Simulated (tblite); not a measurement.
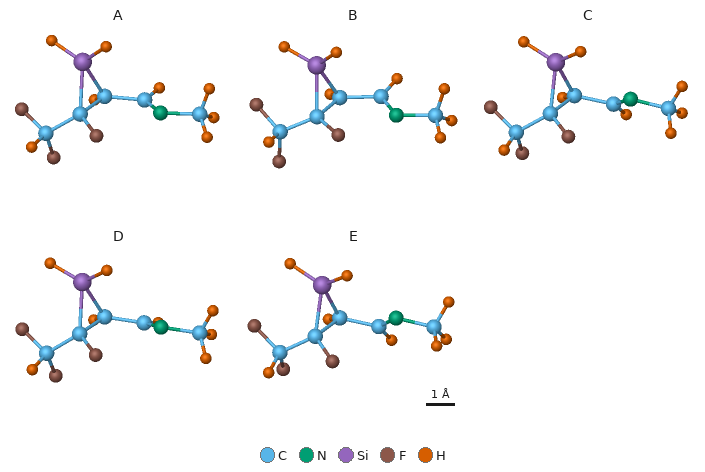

5 geometries from one relaxation of C5H8F3NSi, in shuffled order. The picture is a ball-and-stick view, seen face on.

All numbers below come from GFN2-xTB geometry optimisation, gas phase in tblite 0.8.0. 

Question: Put them in the order of the run, from the start to the converged end.

Answer: B, A, D, C, E. They are steps 0, 17, 34, 64, 116, at +0.876 eV, +0.200 eV, +0.072 eV, +0.020 eV relative to the last. The largest move after the best rigid fit is that of an H atom, 1.51 Å. By element the largest moves are H 1.51 Å, F 0.70 Å, N 0.67 Å, C 0.35 Å, Si 0.30 Å. Some distances before and after: C–C 1.518 → 1.465 Å, C–C 1.504 → 1.547 Å, C–H 1.128 → 1.091 Å, C–C 1.477 → 1.504 Å. Among the angles between lasting bonds that change: Si–C–H 112.5° → 123.3°, Si–C–C 112.4° → 123.0°, C–C–H 121.7° → 113.4°. Among other motions, torsion angles change about C–C by about 65°, C–N by about 55°. Over 116 geometry steps the energy falls by 0.876 eV.

Timing: the GFN2-xTB geometry optimisation behind this (18 atoms in its input) took 1.7 s of wall time on one thread of Arm Neoverse N1, with a peak memory of 0.18 GiB. The host was shared with other jobs.
